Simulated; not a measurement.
# Simulated STM of W(100)-p(2x2)-Li, hollow site

Aim: Tersoff-Hamann images and vacuum spectra of W(100)-p(2x2)-Li, hollow site.

Main program and level: unnamed code; plane-wave DFT, PBE-D3(BJ), built-in PAW, in the first sound run; inputs show where later runs differ.

### Step 1. Starting point

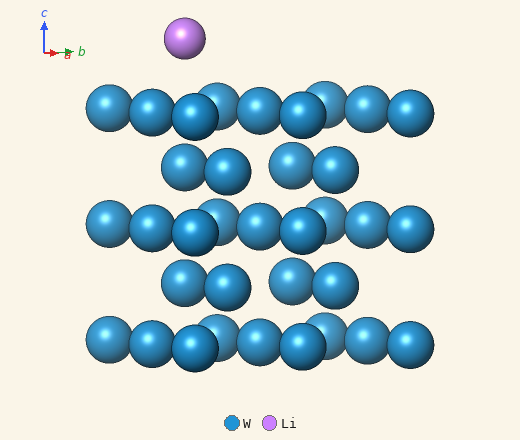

The starting structure, seen from the side, with the c axis up (tungsten blue, lithium purple). Some periodic images of atoms are drawn too.

The cell holds 21 atoms: 20 W and 1 Li. Cell: a = 6.320 Å, b = 6.320 Å, c = 25.257 Å, α = 90.0°, β = 90.0°, γ = 90.0°. Vacuum lies along c.

### Step 2. Relaxing the slab

The structure is relaxed first, because levels and dipoles at a surface follow the positions of the outer atoms.

input.yaml reads:

```yaml
crystal:
  lattice:
    - [6.32, 0.0, 0.0]
    - [0.0, 6.32, 0.0]
    - [0.0, 0.0, 25.2574209661]
  atoms:
    - { symbol: W, position: [0.0, 0.0, 0.3365347559] }
    - { symbol: W, position: [0.0, 0.5, 0.3365347559] }
    - { symbol: W, position: [0.5, 0.0, 0.3365347559] }
    - { symbol: W, position: [0.5, 0.5, 0.3365347559] }
    - { symbol: W, position: [0.25, 0.25, 0.3990906282] }
    - { symbol: W, position: [0.25, 0.75, 0.3990906282] }
    - { symbol: W, position: [0.75, 0.25, 0.3990906282] }
    - { symbol: W, position: [0.75, 0.75, 0.3990906282] }
    - { symbol: W, position: [0.0, 0.0, 0.4616465005] }
    - { symbol: W, position: [0.0, 0.5, 0.4616465005] }
    - { symbol: W, position: [0.5, 0.0, 0.4616465005] }
    - { symbol: W, position: [0.5, 0.5, 0.4616465005] }
    - { symbol: W, position: [0.25, 0.25, 0.5242023728] }
    - { symbol: W, position: [0.25, 0.75, 0.5242023728] }
    - { symbol: W, position: [0.75, 0.25, 0.5242023728] }
    - { symbol: W, position: [0.75, 0.75, 0.5242023728] }
    - { symbol: W, position: [0.0, 0.0, 0.586758245] }
    - { symbol: W, position: [0.0, 0.5, 0.586758245] }
    - { symbol: W, position: [0.5, 0.0, 0.586758245] }
    - { symbol: W, position: [0.5, 0.5, 0.586758245] }
    - { symbol: Li, position: [0.25, 0.25, 0.6634652441] }
kpoints:
  mp_grid: { grid: [5, 5, 1] }
hamiltonian:
  xc: pbe
  dispersion: d3bj
scf:
  occupations: { method: fermi_dirac, width: 0.1 }
  convergence: { dr2_threshold: 1.0e-08 }
efield:
  axis: 3
  dipole_correction: true
  ramp_position: 0.97
  ramp_width: 0.06
relax:
  f_tol: 0.015
  max_steps: 90
  constraints: [{ sites: [0, 1, 2, 3, 4, 5, 6, 7] }]
output:
  write_potential: true
  write_density: true
  volumetric_format: npy
```

Launch:

```sh
$ dft run input.yaml --threads 4 --pin off --max-ram 12288MiB --backend cpu --events-out ev --progress --plain --runs-dir out
```

Numbers of over 12 decimals in the logs are rounded to 6 here.

The program printed:

```text
Engine: dft, x86_64-unknown-linux-gnu
Pseudopotentials: kind: paw
Pseudopotential: W, paw, valence charge 14, recommended cutoff 420 eV (normal), W.paw
Pseudopotential: Li, paw, valence charge 3, recommended cutoff 420 eV (normal), Li.paw
Functional definition: PBE
  parameter kappa = 0.804
  parameter beta = 0.066725
  exchange = pbe_x(kappa = kappa, mu = beta*pi^2/3)
  correlation = pbe_c(beta = beta)
Crystal: 21 atoms, lattice volume = 1008.842 Å³
Basis set: ecut = 420 eV, 19745 PW (Γ), exchange–correlation on 90×90×360 points (8 copies of the dense FFT grid, shifted against one another)
Bands: 170, of which v1, the nominal top of the filled ones, is band 142 counted from 1 (141 counted from 0)
Symmetry: 8 space group operations
Space group: P4mm (ITA 99), of the structure as read, at distance tolerance 1.0e-4 Å
k-points: 6 of 25
Non-local potential: W, projectors of the file, l = 0: 3, l = 1: 2, l = 2: 2, l = 3: 1
Non-local potential: Li, projectors of the file, l = 0: 3, l = 1: 2, l = 2: 1
PAW form: soft (Blöchl's): semilocal exchange-correlation on the pseudo side does not see the compensation charge
PAW one-centre angular grid: W, 590 points (default); XC on 64 Gauss nodes
PAW one-centre angular grid: Li, 110 points (default); XC on 64 Gauss nodes
Initial density: superposition of atomic densities (neutral atoms: chi_scale 0, normalization atom), corrected by the library's trained network
Initial wavefunctions: pseudopotential atomic-orbital guess
Functional: x = pbe(κ = 0.804, μ = 0.219515), c = pbe(β = 0.066725)
SCF iter   1: F=—  HF=-207890.835730 eV  |F-HF|=—  |Δ(HF+E_count)|=         —  Δρ=5.67e-3  dr2=1.71e0  ethr=1.77e-3  p=0.273 e·Å  D=4.90e-2 V/Å  ΔV_dip=-1.24 eV  dr2_dipole=6.25e-1  V_vac-E_F(+/−)=3.17/4.40 eV  ⟨swp⟩=10.8  Hψ=5362  notcnv=0
efield: sawtooth ramp at fractional position 0.9700 (set: `efield.ramp_position`, or a place that a band, a saddle search or an elastic batch's reference lends), width 0.0600; the density the first Hamiltonian is built on has a dipole p = 0.273 e·Å; the dipole correction subtracts the counter field D = 4.90e-2 V/Å, which shifts the + side's vacuum level by -1.24 eV against the − side's; the planar-averaged density in the ramp window peaks in size at 2.5e-5 e/Å³
preconditioner: auto → LDOS  [metal: Δε(μ)=0.018 eV  Ē_g=4.181 eV  σ=0.100 eV  W_gap=0.04  n_scr=156 (ndim 8)  ℏωp=12.9 eV  f_vac=0.581  D(μ)=24.60/eV (n_scr^D=148)  β→1.0]
SCF iter   2: F=—  HF=-207890.802531 eV  |F-HF|=—  |Δ(HF+E_count)|=   3.32e-2  Δρ=4.13e-3  dr2=4.43e-1  ethr=6.04e-4  p=0.205 e·Å  D=3.67e-2 V/Å  ΔV_dip=-0.93 eV  dr2_dipole=5.93e-3  V_vac-E_F(+/−)=3.34/4.27 eV  ⟨swp⟩=3.2  Hψ=1700  notcnv=0
SCF iter   3: F=—  HF=-207890.756965 eV  |F-HF|=—  |Δ(HF+E_count)|=   4.56e-2  Δρ=1.38e-3  dr2=5.64e-2  ethr=1.56e-4  p=0.206 e·Å  D=3.69e-2 V/Å  ΔV_dip=-0.93 eV  dr2_dipole=6.73e-3  V_vac-E_F(+/−)=3.34/4.27 eV  ⟨swp⟩=2.7  Hψ=1545  notcnv=0
SCF iter   4: F=—  HF=-207890.751881 eV  |F-HF|=—  |Δ(HF+E_count)|=   5.08e-3  Δρ=2.39e-4  dr2=1.57e-3  ethr=1.99e-5  p=0.198 e·Å  D=3.54e-2 V/Å  ΔV_dip=-0.89 eV  dr2_dipole=2.61e-4  V_vac-E_F(+/−)=3.36/4.25 eV  ⟨swp⟩=2.2  Hψ=1370  notcnv=0
SCF iter   5: F=—  HF=-207890.751629 eV  |F-HF|=—  |Δ(HF+E_count)|=   2.52e-4  Δρ=8.98e-5  dr2=1.52e-4  ethr=5.56e-7  p=0.194 e·Å  D=3.48e-2 V/Å  ΔV_dip=-0.88 eV  dr2_dipole=5.57e-6  V_vac-E_F(+/−)=3.36/4.24 eV  ⟨swp⟩=2.5  Hψ=1488  notcnv=0
SCF iter   6: F=—  HF=-207890.751652 eV  |F-HF|=—  |Δ(HF+E_count)|=   2.31e-5  Δρ=3.07e-5  dr2=2.48e-5  ethr=5.39e-8  p=0.192 e·Å  D=3.45e-2 V/Å  ΔV_dip=-0.87 eV  dr2_dipole=3.04e-7  V_vac-E_F(+/−)=3.36/4.24 eV  ⟨swp⟩=2.0  Hψ=1406  notcnv=0
SCF iter   7: F=—  HF=-207890.751665 eV  |F-HF|=—  |Δ(HF+E_count)|=   1.27e-5  Δρ=8.77e-6  dr2=1.84e-6  ethr=8.75e-9  p=0.191 e·Å  D=3.43e-2 V/Å  ΔV_dip=-0.87 eV  dr2_dipole=2.27e-11  V_vac-E_F(+/−)=3.37/4.23 eV  ⟨swp⟩=2.2  Hψ=1463  notcnv=0
SCF iter   8: F=—  HF=-207890.751201 eV  |F-HF|=—  |Δ(HF+E_count)|=   4.64e-4  Δρ=3.61e-6  dr2=3.61e-7  ethr=6.49e-10  p=0.191 e·Å  D=3.43e-2 V/Å  ΔV_dip=-0.87 eV  dr2_dipole=1.35e-8  V_vac-E_F(+/−)=3.37/4.23 eV  ⟨swp⟩=3.7  Hψ=2002  notcnv=0
SCF iter   9: F=—  HF=-207890.751201 eV  |F-HF|=—  |Δ(HF+E_count)|=   1.16e-7  Δρ=1.56e-6  dr2=7.17e-8  ethr=1.28e-10  p=0.191 e·Å  D=3.43e-2 V/Å  ΔV_dip=-0.87 eV  dr2_dipole=4.39e-9  V_vac-E_F(+/−)=3.37/4.23 eV  ⟨swp⟩=3.3  Hψ=1625  notcnv=0
SCF iter  10: F=-207890.751201 eV  HF=-207890.751201 eV  |F-HF|=3.35e-9  |Δ(HF+E_count)|=   2.94e-8  Δρ=4.02e-7  dr2=4.29e-9  ethr=3.53e-12  p=0.191 e·Å  D=3.43e-2 V/Å  ΔV_dip=-0.87 eV  dr2_dipole=3.53e-10  V_vac-E_F(+/−)=3.37/4.23 eV  ⟨swp⟩=8.7  Hψ=7882  notcnv=0
SCF 1 converged in 10 iterations: F = -207890.751201 eV  dr2 = 4.29e-9
  greatest PAW one-centre occupation: 1.000 electrons in one spin orbital (limit 2), on the Li atom at site 20 (counted from 0), in its partial waves of l = 0
relax step   1: F+E_penalty+E_count = -207890.75120080 eV  Δ(F+E_penalty+E_count) = +0.000e0 eV  max|allowed force component| = 1.432e0 eV/Å  Δτ_max = 0.0000 Å  (10 SCF iters, accepted)
Initial density: handed on by an earlier stage of this run
Initial wavefunctions: those handed on with the density
SCF iter   1: F=—  HF=-207890.974104 eV  |F-HF|=—  |Δ(HF+E_count)|=         —  Δρ=1.21e-2  dr2=1.09e1  ethr=3.10e-3  p=0.191 e·Å  D=3.43e-2 V/Å  ΔV_dip=-0.87 eV  dr2_dipole=2.00e0  V_vac-E_F(+/−)=3.39/4.25 eV  ⟨swp⟩=6.5  Hψ=2848  notcnv=0
efield: sawtooth ramp at fractional position 0.9700 (set: `efield.ramp_position`, or a place that a band, a saddle search or an elastic batch's reference lends), width 0.0600; the density the first Hamiltonian is built on has a dipole p = 0.191 e·Å; the dipole correction subtracts the counter field D = 3.43e-2 V/Å, which shifts the + side's vacuum level by -0.87 eV against the − side's; the planar-averaged density in the ramp window peaks in size at 1.1e-6 e/Å³
preconditioner: auto → LDOS  [metal: Δε(μ)=0.010 eV  Ē_g=4.352 eV  σ=0.100 eV  W_gap=0.03  n_scr=156 (ndim 8)  ℏωp=12.9 eV  f_vac=0.587  D(μ)=21.89/eV (n_scr^D=110)  β→1.0]
SCF iter   2: F=—  HF=-207890.558662 eV  |F-HF|=—  |Δ(HF+E_count)|=   4.15e-1  Δρ=4.69e-3  dr2=1.18e0  ethr=3.10e-3  p=0.280 e·Å  D=5.03e-2 V/Å  ΔV_dip=-1.27 eV  dr2_dipole=4.71e-2  V_vac-E_F(+/−)=2.94/4.21 eV  ⟨swp⟩=3.2  Hψ=1647  notcnv=0
SCF iter   3: F=—  HF=-207890.479589 eV  |F-HF|=—  |Δ(HF+E_count)|=   7.91e-2  Δρ=1.77e-3  dr2=2.09e-1  ethr=4.17e-4  p=0.249 e·Å  D=4.47e-2 V/Å  ΔV_dip=-1.13 eV  dr2_dipole=8.48e-3  V_vac-E_F(+/−)=3.10/4.23 eV  ⟨swp⟩=3.3  Hψ=1939  notcnv=0
[...]
preconditioner: auto → LDOS  [metal: Δε(μ)=0.009 eV  Ē_g=4.273 eV  σ=0.100 eV  W_gap=0.02  n_scr=156 (ndim 8)  ℏωp=12.9 eV  f_vac=0.585  D(μ)=21.71/eV (n_scr^D=110)  β→1.0]
SCF iter   2: F=—  HF=-207891.392994 eV  |F-HF|=—  |Δ(HF+E_count)|=   4.56e-4  Δρ=3.02e-4  dr2=3.39e-3  ethr=1.97e-6  p=0.135 e·Å  D=2.42e-2 V/Å  ΔV_dip=-0.61 eV  dr2_dipole=1.59e-4  V_vac-E_F(+/−)=3.63/4.24 eV  ⟨swp⟩=3.0  Hψ=1753  notcnv=0
SCF iter   3: F=—  HF=-207891.392654 eV  |F-HF|=—  |Δ(HF+E_count)|=   3.40e-4  Δρ=7.55e-5  dr2=1.75e-4  ethr=1.20e-6  p=0.135 e·Å  D=2.41e-2 V/Å  ΔV_dip=-0.61 eV  dr2_dipole=1.93e-6  V_vac-E_F(+/−)=3.63/4.24 eV  ⟨swp⟩=2.3  Hψ=1593  notcnv=0
SCF iter   4: F=—  HF=-207891.392629 eV  |F-HF|=—  |Δ(HF+E_count)|=   2.52e-5  Δρ=2.16e-5  dr2=1.20e-5  ethr=6.20e-8  p=0.135 e·Å  D=2.42e-2 V/Å  ΔV_dip=-0.61 eV  dr2_dipole=4.41e-7  V_vac-E_F(+/−)=3.63/4.24 eV  ⟨swp⟩=2.8  Hψ=1726  notcnv=0
SCF iter   5: F=—  HF=-207891.392154 eV  |F-HF|=—  |Δ(HF+E_count)|=   4.75e-4  Δρ=6.24e-6  dr2=9.15e-7  ethr=4.24e-9  p=0.135 e·Å  D=2.42e-2 V/Å  ΔV_dip=-0.61 eV  dr2_dipole=1.18e-7  V_vac-E_F(+/−)=3.63/4.24 eV  ⟨swp⟩=2.5  Hψ=1495  notcnv=0
SCF iter   6: F=—  HF=-207891.392154 eV  |F-HF|=—  |Δ(HF+E_count)|=   4.23e-7  Δρ=2.31e-6  dr2=1.17e-7  ethr=3.23e-10  p=0.135 e·Å  D=2.42e-2 V/Å  ΔV_dip=-0.61 eV  dr2_dipole=6.63e-9  V_vac-E_F(+/−)=3.63/4.24 eV  ⟨swp⟩=3.2  Hψ=1965  notcnv=0
SCF iter   7: F=—  HF=-207891.392155 eV  |F-HF|=—  |Δ(HF+E_count)|=   7.44e-8  Δρ=8.61e-7  dr2=2.15e-8  ethr=4.15e-11  p=0.135 e·Å  D=2.42e-2 V/Å  ΔV_dip=-0.61 eV  dr2_dipole=2.14e-11  V_vac-E_F(+/−)=3.63/4.24 eV  ⟨swp⟩=3.2  Hψ=2075  notcnv=0
SCF iter   8: F=-207891.392155 eV  HF=-207891.392155 eV  |F-HF|=1.95e-9  |Δ(HF+E_count)|=   1.43e-8  Δρ=3.10e-7  dr2=2.09e-9  ethr=3.53e-12  p=0.135 e·Å  D=2.42e-2 V/Å  ΔV_dip=-0.61 eV  dr2_dipole=5.29e-11  V_vac-E_F(+/−)=3.63/4.24 eV  ⟨swp⟩=11.2  Hψ=7107  notcnv=0
SCF 9 converged in 8 iterations: F = -207891.392155 eV  dr2 = 2.09e-9
relax step   9: F+E_penalty+E_count = -207891.39215453 eV  Δ(F+E_penalty+E_count) = -1.068e-3 eV  max|allowed force component| = 6.041e-3 eV/Å  Δτ_max = 0.0089 Å  (8 SCF iters, accepted)
NSCF: frozen V_eff on 6 k-points
the band table was solved once a step of the walk had ended and its energy, with any forces and stress, was formed, with the checks that follow a solve (4175 applications of the Hamiltonian). They found nothing against the state; the energy, forces and stress were not computed again (output.eigenvalues in the input reference)
WARN: The output density's exchange-correlation potential varies sharply where the density is thin. Do not read a vacuum level from v_tot or v_xc, or from such a field of the output density. On a cell that repeats whose density bears no net charge and no dipole along the vacuum's axis use v_es (v_loc + v_h of the components); under efield.dipole_correction with no amplitude use v_es + v_field, which holds any externa [...]
SCF converged after 8 iterations
Free energy (F): -207891.392155 eV
Harris-Foulkes:  -207891.392155 eV  (|F-HF|=1.95e-9)
Internal energy: -207890.694486 eV  (E = F + TS)
E sigma→0 (E₀):  -207891.043320 eV
Entropy (-TS):   -0.697668 eV (-33.222 meV/atom)
Fermi energy:    4.535009 eV
Dipole field:    D = 0.024172 V/Å  (p = 0.134767 e·Å, saw-weighted, corrected)
Work function:   Φ+ = 3.6304 eV   Φ− = 4.2410 eV
Levels:          The Fermi level and band energies are counted from a zero that moves with the ramp; work functions are not
--- Per-component energies (eV) ---
  E_band       = -6683.075401
  E_kinetic    = 8984.325698
  E_local      = -372779.050542  (includes V_loc(G=0)·N_el)
  E_nonlocal   = -2.244460
  E_hartree    = 182187.780529
  E_xc         = -5322.758907
  E_vxc        = -4754.390492  (∫ρ·V_xc dr)
  E_paw        = -171272.930358  (= ΣΔE_a)
  E_vpaw       = -2513.672131  (= ΣTr[D̂ρ^β])
  E_aug_tail   = -0.001190  (compensation charges beyond the density's cutoff)
  E_efield     = 0.001629  (sawtooth field / dipole correction)
  E_vefield    = 6.398299  (∫n·V_field dr)
  E_ewald      = 150323.894548
  E_disp       = -9.711433  (pairwise vdW)
  E_smearing   = -0.697668  (= −TS)
  E_closure    = -0.000000  (closes the sum)
  Σ components = -207891.392155   (vs F -207891.392155, Δ=0.00e0)
--- Forces (eV/Å), atoms counted from 1 ---
  atom   1  W     -0.01903532    -0.01903532     1.40507539
  atom   2  W     -0.01903532     0.01903532     1.40507539
  atom   3  W      0.01903532    -0.01903532     1.40507539
  atom   4  W      0.01903532     0.01903532     1.40507539
  atom   5  W     -0.00000000     0.00000000    -1.23942308
  atom   6  W     -0.00000000     0.00000000    -1.41751513
  atom   7  W     -0.00000000     0.00000000    -1.41751513
  atom   8  W     -0.00000000     0.00000000    -1.54829030
  atom   9  W     -0.00119747    -0.00119747    -0.00008895
  atom  10  W     -0.00119747     0.00119747    -0.00008895
  atom  11  W      0.00119747    -0.00119747    -0.00008895
  atom  12  W      0.00119747     0.00119747    -0.00008895
  atom  13  W     -0.00000000     0.00000000    -0.00116381
  atom  14  W     -0.00000000     0.00000000     0.00403503
  atom  15  W      0.00000000     0.00000000     0.00403503
  atom  16  W     -0.00000000     0.00000000    -0.00604100
  atom  17  W      0.00179309     0.00179309     0.00114399
  atom  18  W      0.00179309    -0.00179309     0.00114399
  atom  19  W     -0.00179309     0.00179309     0.00114399
  atom  20  W     -0.00179309    -0.00179309     0.00114399
  atom  21  Li    -0.00000000    -0.00000000    -0.00259511
  max |Σ_I F_I| component: 4.82e-5 eV/Å
--- Band table (eV; the first three rows and the last of 6) ---
  k-point 0: bands = [... 138 lower, 4.5419, 4.5419, 4.5456, 4.6891, 4.6891, 4.6898, 4.7646, 5.4705, ... 24 higher]
  k-point 1: bands = [... 138 lower, 4.3550, 4.5353, 4.6077, 4.6842, 4.7031, 4.9011, 5.1529, 5.2388, ... 24 higher]
  k-point 2: bands = [... 138 lower, 4.2475, 4.4591, 4.5270, 4.6497, 4.7644, 4.9470, 5.0011, 5.1065, ... 24 higher]
  k-point 5: bands = [... 138 lower, 4.1920, 4.2554, 4.3098, 4.3289, 4.3851, 4.4822, 4.5772, 4.5881, ... 24 higher]
--- Relaxed structure (9 steps of the walk, 8 accepted, 0 SCFs on fresh bases) ---
  F+E_penalty+E_count = -207891.39215453 eV   max|allowed force component| = 6.041e-3 eV/Å
  atoms:
    - { symbol: W, position: [0.0, 0.0, 0.336535] }
    - { symbol: W, position: [0.0, 0.500000, 0.336535] }
    - { symbol: W, position: [0.500000, 0.0, 0.336535] }
    - { symbol: W, position: [0.500000, 0.500000, 0.336535] }
    - { symbol: W, position: [0.250000, 0.250000, 0.3990906282] }
    - { symbol: W, position: [0.250000, 0.75, 0.3990906282] }
    - { symbol: W, position: [0.75, 0.250000, 0.3990906282] }
    - { symbol: W, position: [0.75, 0.75, 0.3990906282] }
    - { symbol: W, position: [0.00290708, 0.00290708, 0.461348] }
    - { symbol: W, position: [0.00290708, 0.497093, 0.461348] }
    - { symbol: W, position: [0.497093, 0.00290708, 0.461348] }
    - { symbol: W, position: [0.497093, 0.497093, 0.461348] }
    - { symbol: W, position: [0.250000, 0.250000, 0.529417] }
    - { symbol: W, position: [0.250000, 0.75, 0.525069] }
    - { symbol: W, position: [0.75, 0.250000, 0.525069] }
    - { symbol: W, position: [0.75, 0.75, 0.520976] }
    - { symbol: W, position: [-0.021155, -0.021155, 0.582921] }
    - { symbol: W, position: [-0.021155, 0.521155, 0.582921] }
    - { symbol: W, position: [0.521155, -0.021155, 0.582921] }
    - { symbol: W, position: [0.521155, 0.521155, 0.582921] }
    - { symbol: Li, position: [0.250000, 0.250000, 0.647987] }
```

Elapsed: 6.6 min, on 4 threads of Intel Xeon Platinum 8259CL at 2.50GHz (Skylake/Cascade Lake), shared host; peak memory 3.5 GiB; 25 min of CPU time.

Step by step:

```tsv
step	energy less that of the first step (eV)	largest force component (eV/Å)
1	0.0000	1.4316
2	0.2919	2.2053
3	-0.4539	0.3131
4	-0.5135	0.2535
5	-0.5907	0.2609
6	-0.6048	0.3868
7	-0.6366	0.1387
8	-0.6399	0.0824
9	-0.6410	0.0060
```

Relaxation step 2 was tried and not accepted.

The run keeps the 8 symmetry operations that it works with, so distortions that break them were not tested.

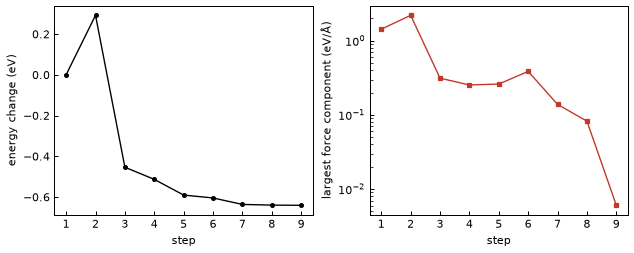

Energy and largest force along the relaxation.

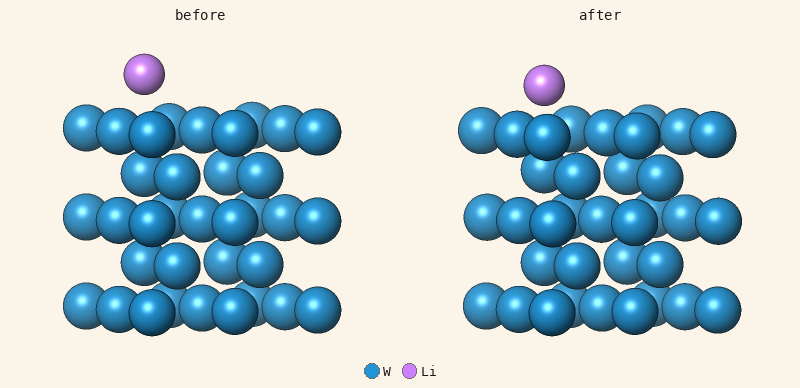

The structure before and after the relaxation, drawn at the same scale.

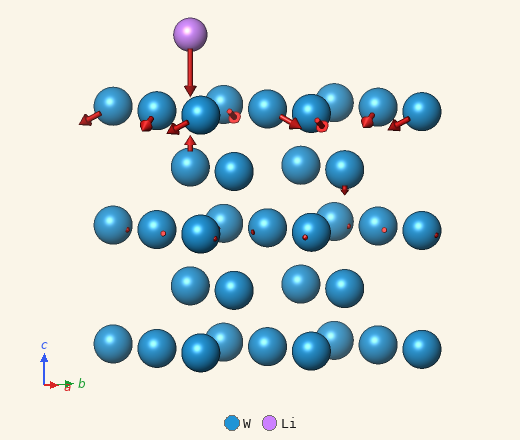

Displacements in the relaxation, exaggerated; the longest in the cell stands for 0.39 Å. Some periodic images of atoms are drawn too.

The atoms that moved most (Å):

```tsv
atom	dx	dy	dz	length
Li21	0.000	0.000	-0.391	0.391
W20	0.134	0.134	-0.097	0.212
W18	-0.134	0.134	-0.097	0.212
W19	0.134	-0.134	-0.097	0.212
W17	-0.134	-0.134	-0.097	0.212
W13	0.000	0.000	0.132	0.132
W16	0.000	0.000	-0.081	0.081
W9	0.018	0.018	-0.008	0.027
```

Numbers from this step:

```
energy at zero smearing        : -207891.0433 eV
work function, upper face      : 3.630 eV
work function, lower face      : 4.241 eV
dipole along the normal        : 0.1348 e·Å
step between the vacuum levels : -0.6105 eV
```

The relaxation took 9 steps and lowered the energy by 0.64 eV; the largest force on the free atoms ends at 0.0060 eV/Å.

The work function of the upper face is 3.63 eV.

(Continued in part 2 of 3.)

[Logs are printed without paths, hosts, clocks, repeated set-up lines and the standing remarks that a program may print on its own settings, such as how far it seeks lower states.]

[Hosts, paths, dates, database ids (printed as entryN), source tags and the programs' standing remarks are cut or masked in the printed files.]
